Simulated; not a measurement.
**Run report: YbPb, single-point calculation**

- system: YbPb (2 atoms in the cell)
- method: DFT, PBE, dispersion d3bjatm, plane waves, PAW, no spin polarisation

The structure was built on a prototype by a generator; it need not be a known phase. Figures and captions count atoms from 1; the log counts them from 0 in places.

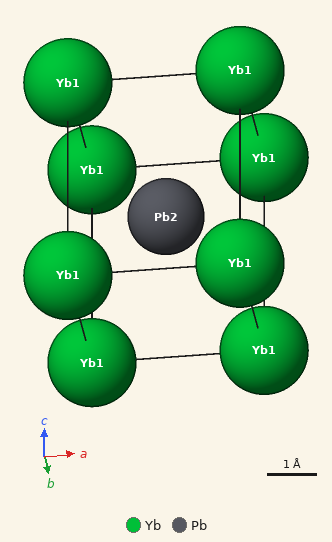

Figure 1. The structure as given in the input (spheres-only view of the cell of the calculation, seen at an oblique angle; atoms are numbered from 1 in the order of the input).

**Key numbers**

```tsv
quantity	value
outcome	converged
space group (tolerance 0.01 Å)	P4/mmm (123)
electrons treated	38
free energy	−25703.1481 eV
Fermi energy	12.715 eV
pressure	−1.27 GPa
largest force (length of the vector)	under 0.001 eV/Å
hardware	4 threads of Intel Xeon (Sapphire Rapids), 16 GiB of memory available, shared host
wall time	0.93 s (CPU time 3 s)
peak memory	0.46 GiB
```

Settings chosen away from the usual ones: accuracy = "medium", hamiltonian.dispersion = "d3bjatm". Spin–orbit coupling is left out, which matters for Pb.

**Input**
```yaml
crystal:
  lattice:
    - [3.547938722833, 8.799158599531e-35, 0.0]
    - [8.799158599531e-35, 3.547938722833, 0.0]
    - [0.0, 0.0, 4.563266361826]
  atoms:
    - { symbol: Yb, position: [-1.589829806044e-45, -1.70706675599e-36, 0.0] }
    - { symbol: Pb, position: [0.5, 0.5, 0.5] }
basis:
  ecutwfc: 420
  ecutrho_ratio: 4
kpoints:
  mp_grid: { grid: [8, 8, 6] }
hamiltonian:
  xc: pbe
  dispersion: d3bjatm
scf:
  occupations: { method: gaussian, width: 0.05 }
output:
  forces: true
  stress: true
accuracy: medium
```

Command:
```bash
dft run input.yaml --threads 4 --pin off --max-ram 6144MiB --backend cpu --events-out ev --progress --plain --runs-dir out
```

**Log**
```
Engine: dft, x86_64-unknown-linux-gnu
Pseudopotentials: kind: paw
Pseudopotential: Yb, paw, valence charge 24, recommended cutoff 420 eV (normal), Yb.paw
Pseudopotential: Pb, paw, valence charge 14, recommended cutoff 420 eV (normal), Pb.paw
Functional definition: PBE
  parameter kappa = 0.804
  parameter beta = 0.06672455060314922
  exchange = pbe_x(kappa = kappa, mu = beta*pi^2/3)
  correlation = pbe_c(beta = beta)
Crystal: 2 atoms, lattice volume = 57.442 Å³
Basis set: ecut = 420 eV, 1155 PW (Γ), exchange–correlation on 48×48×64 points (8 copies of the dense FFT grid, shifted against one another)
Bands: 23, of which v1, the nominal top of the filled ones, is band 19 counted from 1 (18 counted from 0)
Symmetry: 16 space group operations
Space group: P4/mmm (ITA 123), of the structure as read, at distance tolerance 3.9e-5 Å
k-points: 60 of 384
Non-local potential: Yb, projectors of the file, l = 0: 3, l = 1: 2, l = 2: 2, l = 3: 3
Non-local potential: Pb, projectors of the file, l = 0: 2, l = 1: 2, l = 2: 2, l = 3: 2
PAW form: soft (Blöchl's): semilocal exchange-correlation on the pseudo side does not see the compensation charge
PAW one-centre angular grid: Yb, 590 points (default); XC on 64 Gauss nodes
PAW one-centre angular grid: Pb, 590 points (default); XC on 64 Gauss nodes
Initial density: superposition of atomic densities (neutral atoms: chi_scale 0, normalization atom), corrected by the library's trained network
Initial wavefunctions: pseudopotential atomic-orbital guess
Functional: x = pbe(κ = 0.804, μ = 0.2195149727645171), c = pbe(β = 0.06672455060314922)
SCF iter   1: F=—  HF=-25703.159373 eV  |F-HF|=—  |Δ(HF+E_count)|=         —  Δρ=9.15e-3  dr2=4.72e-2  ethr=1.77e-3  ⟨swp⟩=5.5  Hψ=6010  notcnv=0
preconditioner: auto → Resta (q_TF=auto, 2.547 Å⁻¹)  ε∞=7.0  [insulator: Δε(μ)=0.066 eV  Ē_g=11.993 eV  σ=0.050 eV  W_gap=0.59  n_scr=18 (ndim 8)  ℏωp=29.4 eV  f_vac=0.000  D(μ)=1.30/eV (n_scr^D=6)  ε∞_Penn≈7.0]
SCF iter   2: F=—  HF=-25703.150327 eV  |F-HF|=—  |Δ(HF+E_count)|=   9.05e-3  Δρ=3.18e-3  dr2=7.26e-3  ethr=1.24e-4  ⟨swp⟩=2.2  Hψ=3076  notcnv=0  defer=5
SCF iter   3: F=—  HF=-25703.148458 eV  |F-HF|=—  |Δ(HF+E_count)|=   1.87e-3  Δρ=1.53e-3  dr2=1.98e-3  ethr=1.91e-5  ⟨swp⟩=1.4  Hψ=1446  notcnv=0  defer=5
SCF iter   4: F=—  HF=-25703.148101 eV  |F-HF|=—  |Δ(HF+E_count)|=   3.56e-4  Δρ=1.87e-4  dr2=1.51e-5  ethr=5.20e-6  ⟨swp⟩=2.1  Hψ=2006  notcnv=0  defer=5
SCF iter   5: F=—  HF=-25703.148129 eV  |F-HF|=—  |Δ(HF+E_count)|=   2.73e-5  Δρ=1.09e-4  dr2=8.79e-6  ethr=3.97e-8  ⟨swp⟩=2.3  Hψ=2571  notcnv=0  defer=5
SCF iter   6: F=—  HF=-25703.148109 eV  |F-HF|=—  |Δ(HF+E_count)|=   1.96e-5  Δρ=3.95e-5  dr2=1.12e-6  ethr=2.31e-8  ⟨swp⟩=2.1  Hψ=2310  notcnv=0  defer=5
SCF iter   7: F=-25703.148108 eV  HF=-25703.148108 eV  |F-HF|=2.14e-8  |Δ(HF+E_count)|=   5.74e-7  Δρ=1.00e-5  dr2=5.88e-8  ethr=2.63e-10  ⟨swp⟩=4.9  Hψ=7928  notcnv=0
SCF 1 converged in 7 iterations: F = -25703.148108 eV  dr2 = 5.88e-8
  greatest PAW one-centre occupation: 0.996 electrons in one spin orbital (limit 2), on the Yb atom at site 0 (counted from 0), in its partial waves of l = 0
```

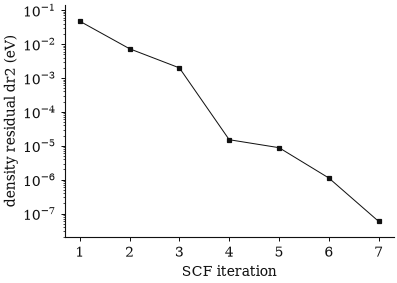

Figure 2. Convergence of the self-consistent field: density residual dr2 against the SCF iteration. The residual falls at every step.

```
SCF converged after 7 iterations
Free energy (F): -25703.148108 eV
Harris-Foulkes:  -25703.148108 eV  (|F-HF|=2.14e-8)
Internal energy: -25703.146075 eV  (E = F + TS)
E sigma→0 (E₀):  -25703.147092 eV
Entropy (-TS):   -0.002033 eV (-1.017 meV/atom)
Fermi energy:    12.715494 eV
--- Per-component energies (eV) ---
  E_band       = 38.530706
  E_kinetic    = 647.044492
  E_local      = -7094.771145  (includes V_loc(G=0)·N_el)
  E_nonlocal   = 899.641126
  E_hartree    = 3073.216545
  E_xc         = -384.427175
  E_vxc        = -336.634609  (∫ρ·V_xc dr)
  E_paw        = -17762.614853  (= ΣΔE_a)
  E_vpaw       = -223.197017  (= ΣTr[D̂ρ^β])
  E_aug_tail   = 0.000049  (compensation charges beyond the density's cutoff)
  E_ewald      = -5080.475896
  E_disp       = -0.759220  (pairwise vdW)
  E_smearing   = -0.002033  (= −TS)
  E_closure    = 0.000000  (closes the sum)
  Σ components = -25703.148108   (vs F -25703.148108, Δ=0.00e0)
--- Forces (eV/Å), atoms counted from 1 ---
  atom   1  Yb     0.00000000     0.00000000     0.00000000
  atom   2  Pb     0.00000000     0.00000000     0.00000000
  max |Σ_I F_I| component: 0.00e0 eV/Å
--- Stress (GPa, compression-positive) ---
       -1.260178       0.000000       0.000000
        0.000000      -1.260178       0.000000
        0.000000       0.000000      -1.289738
  P = ⅓ Tr σ = -1.2700 GPa (-12.700 kbar)
```
